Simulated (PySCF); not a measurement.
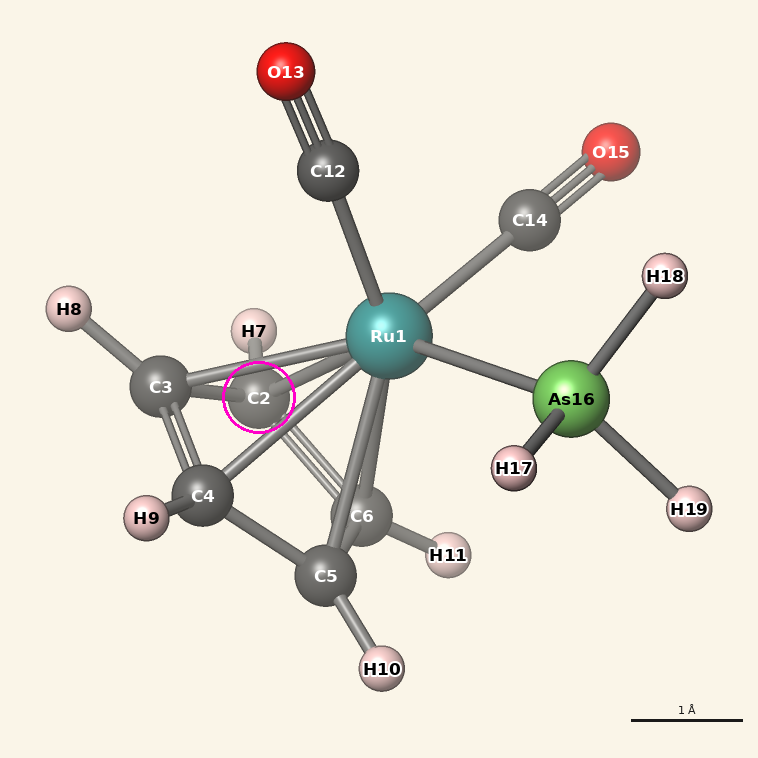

Orthographic view. Distant atoms are faded towards the background colour. Charge +1, singlet. Computed geometry: PBE0-D3(BJ)/def2-SVP optimisation. No frequency run is at hand to confirm it as a minimum.

Q: Which atoms are bonded to the circled atom?

A: The circled atom is C2; it is bonded to Ru1, C3, C6, H7.

Q: Which atom is nearest the viewer?

A: H17, 2.9 Å in front of the mean position.

Q: Which atom is farthest from the viewer?

A: H7, 2.7 Å behind the mean position.

Q: Of C2 and C3, which is nearer the viewer?

A: C3; the bond to C2 points away from the viewer, so it looks shorter than its 1.42 Å.

Time and hardware: the PBE0-D3(BJ)/def2-SVP geometry optimisation behind this took 24 min (wall time) on one thread of Intel Xeon at 2.5 GHz. Shared host.
